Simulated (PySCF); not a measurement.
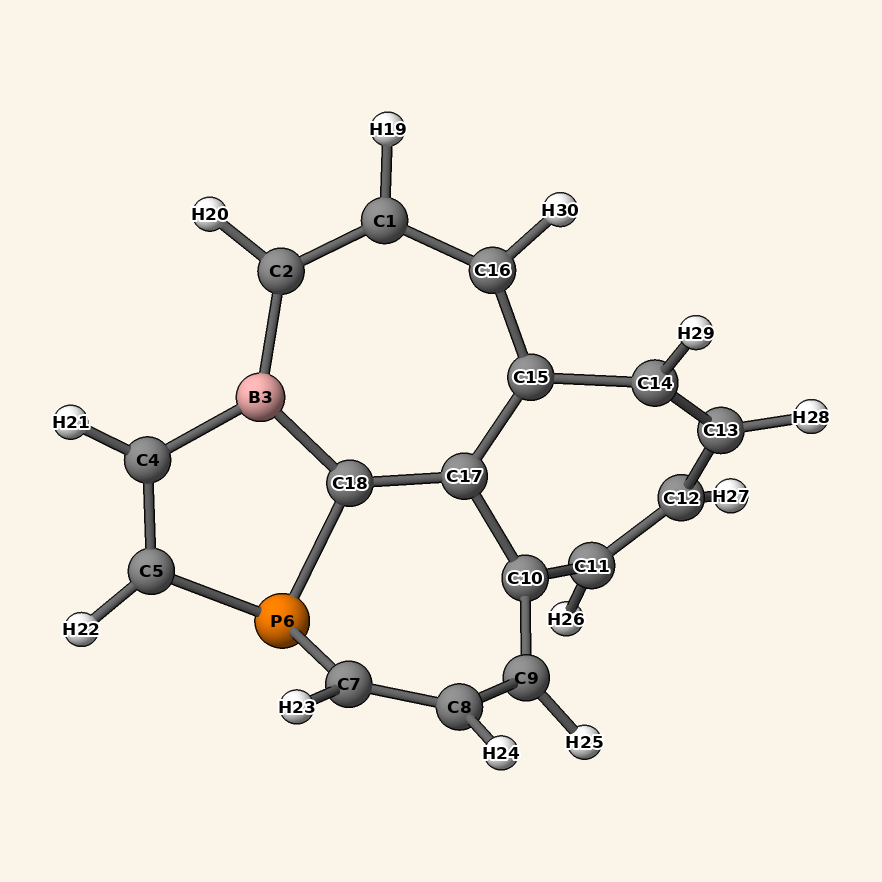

The questions are on isotropic NMR shieldings of the C atoms. The computed structure is the end point of a GFN2-xTB optimisation. No frequency run is at hand to confirm it as a minimum. Properties computed with GIAO B97-D/pcSseg-1 NMR shielding, non-relativistic, gas phase (PySCF 2.14.0).

Give the isotropic NMR shieldings of the C atoms atom by atom.

```json
{"atom": "C1", "σ (ppm)": "36.9"}
{"atom": "C2", "σ (ppm)": "36.7"}
{"atom": "C4", "σ (ppm)": "27.6"}
{"atom": "C5", "σ (ppm)": "23.4"}
{"atom": "C7", "σ (ppm)": "43.0"}
{"atom": "C8", "σ (ppm)": "49.5"}
{"atom": "C9", "σ (ppm)": "46.9"}
{"atom": "C10", "σ (ppm)": "28.9"}
{"atom": "C11", "σ (ppm)": "44.6"}
{"atom": "C12", "σ (ppm)": "55.6"}
{"atom": "C13", "σ (ppm)": "51.3"}
{"atom": "C14", "σ (ppm)": "42.4"}
{"atom": "C15", "σ (ppm)": "41.1"}
{"atom": "C16", "σ (ppm)": "47.8"}
{"atom": "C17", "σ (ppm)": "29.8"}
{"atom": "C18", "σ (ppm)": "4.0"}
```

The geometry is semi-empirical. Around B, P such bond lengths and angles can be off by a tenth of an ångström or more and by several degrees, and values that hang on the shape move with them.

The B97-D/pcSseg-1 NMR shielding run behind this (30 atoms in its input) needed 69 s of wall time on one thread of Arm Neoverse N1, with a peak memory of 0.62 GiB. The host was shared, so the time is rough.
